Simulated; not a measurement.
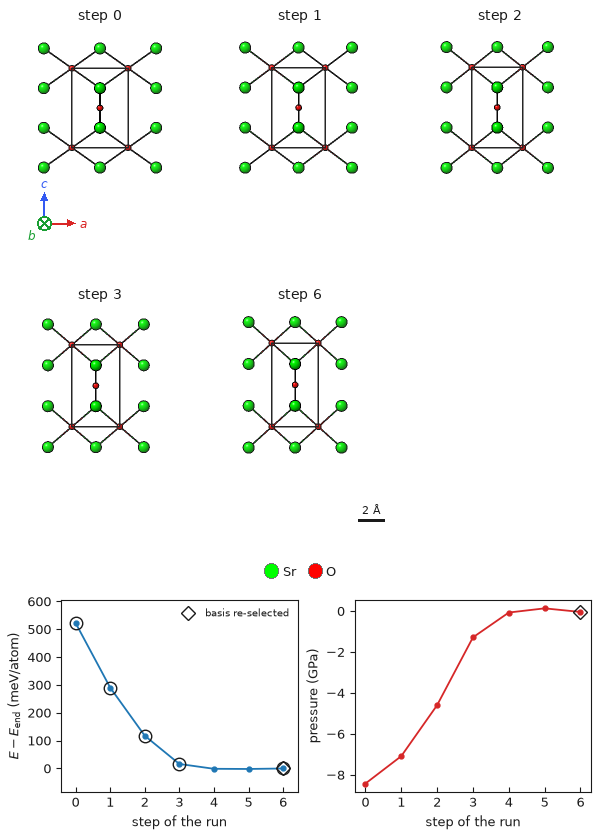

Frames of a relaxation of solid SrO (a generated structure, set up in P4_2/mmc) (coarse preliminary run), marked on the history of the run. A ball-and-stick model of the cell of the calculation, seen along the b axis.

The calculation used DFT PBE, scalar-relativistic, plane waves, PAW.

Input
```yaml
crystal:
  lattice:
    - [4.41398052, 0.0, 0.0]
    - [0.0, 4.41398052, 0.0]
    - [0.0, 0.0, 6.24231111]
  atoms:
    - { symbol: Sr, position: [0.5, 0.5, 0.25] }
    - { symbol: Sr, position: [0.5, 0.5, 0.75] }
    - { symbol: O, position: [0.0, 0.5, 0.0] }
    - { symbol: O, position: [0.5, 0.0, 0.5] }
basis:
  ecutwfc: 420
kpoints:
  mp_grid: { grid: [4, 4, 4] }
hamiltonian:
  xc: pbe
scf:
  occupations: { method: gaussian, width: 0.1 }
  lower_state_search: "off"
output:
  forces: true
  stress: true
  eigenvalues: true
relax:
  adjacent_minimum: "off"
  f_tol: 0.04
  max_steps: 70
  cell: { stress_tol: 0.4 }
```

Run as
```bash
dft run input.yaml --threads 1 --pin off --max-ram 2560MiB --backend cpu --events-out ev --progress --plain --runs-dir out
```

**What happens along the run?**

The energy falls by 523 meV per atom in 5 accepted moves (6 points after the start). All forces vanish by symmetry, so only the cell relaxes. Pressure: −8.42 GPa at the start and −0.04 GPa at the end. At 1 point the geometry stayed and the basis and grid were re-selected for the new cell (energy shift of 1.7 meV per atom at most each time). The atoms keep their places relative to the cell (all moves are under 0.005 Å). Cell: a = b 4.414 → 3.649 Å (−17.3 %), c 6.242 → 6.572 Å (+5.3 %). Volume −28.0 %. Near-neighbour distances that change, for instance: Sr1–O3 2.703 → 2.455 Å, Sr1–Sr2 3.121 → 3.286 Å. Bond angles that change, for instance: O3–Sr1–O3 109.5° → 96.0°, Sr1–O3–Sr1 109.5° → 96.0°, Sr1–O3–Sr2 70.5° → 84.0°. The space group stays P4_2/mmc (No. 131). The run took 17 s on 1 thread of Arm Neoverse V2, with other jobs on the host, peak memory 0.35 GiB. From step 0 to 1: volume −8.8 %, energy −232 meV per atom. From step 1 to 2: volume −9.6 %, energy −173 meV per atom. From step 2 to 3: volume −9.0 %, energy −101 meV per atom. From step 3 to 6: volume −4.1 %, energy −16.3 meV per atom.

```csv
step,"E − E(0), meV/atom","pressure, GPa","volume, Å³/atom",note
0,0.00,-8.42,30.405,
1,-232.03,-7.08,27.736,
2,-405.15,-4.59,25.081,
3,-506.57,-1.28,22.813,
4,-523.98,-0.07,21.861,
5,-524.57,0.14,21.881,
6,-522.83,-0.04,21.881,"same geometry, new basis"
```
